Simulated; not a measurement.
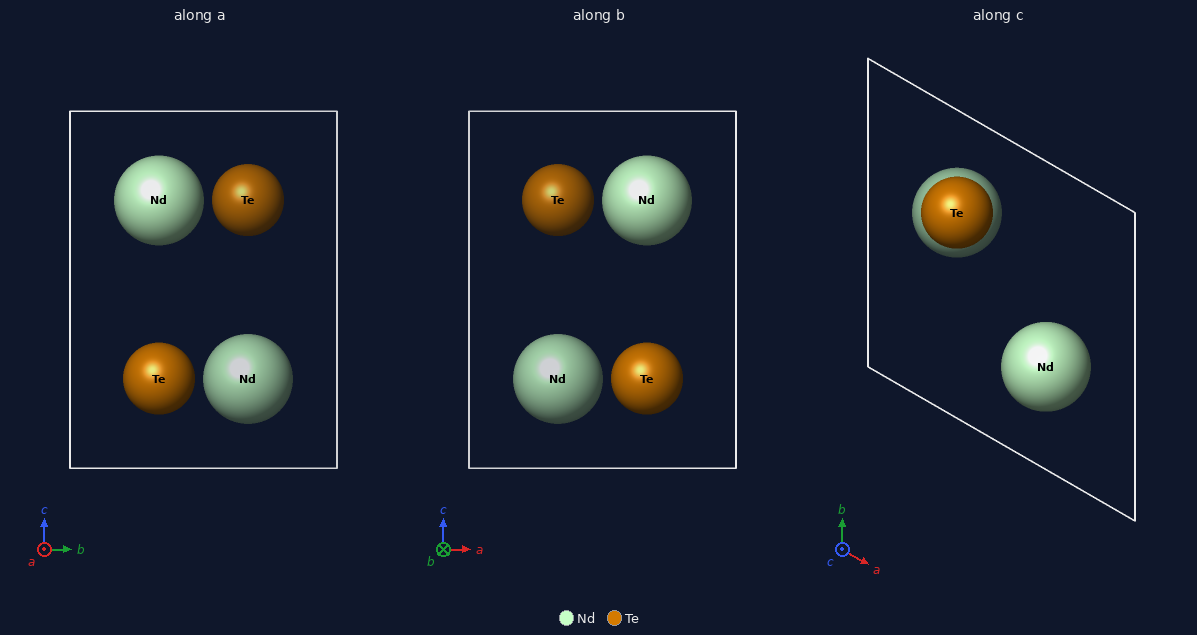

We look at a spheres-only model of the crystal along the a axis, along the b axis and along the c axis. The unit cell is drawn as a box.

Lattice parameters: a = 5.558 Å, b = 5.558 Å, c = 6.434 Å, α = 90.00°, β = 90.00°, γ = 120.00°. Put a along x and b in the xy plane.

Question: Transcribe the picture into a POSCAR file, with free fractional coordinates to two decimals.

Answer:
```
Nd Te
1.0
     5.558    0.000    0.000
    -2.779    4.813    0.000
     0.000    0.000    6.434
Nd Te
2 2
Direct
  0.33 0.67 0.25
  0.67 0.33 0.75
  0.67 0.33 0.25
  0.33 0.67 0.75
```

Provenance: a structure type filled with these elements by a generator (whether the compound takes this form wasn't checked). It is drawn as it came out of a relaxation with DFT PBE, scalar-relativistic, plane waves, PAW.

Cost: the PBE cell relaxation behind this (4 atoms in its input) needed 12 min of wall time on 2 threads of Arm Neoverse V2, with a peak memory of 0.7 GiB. The host was shared with other jobs. The program was a development build.
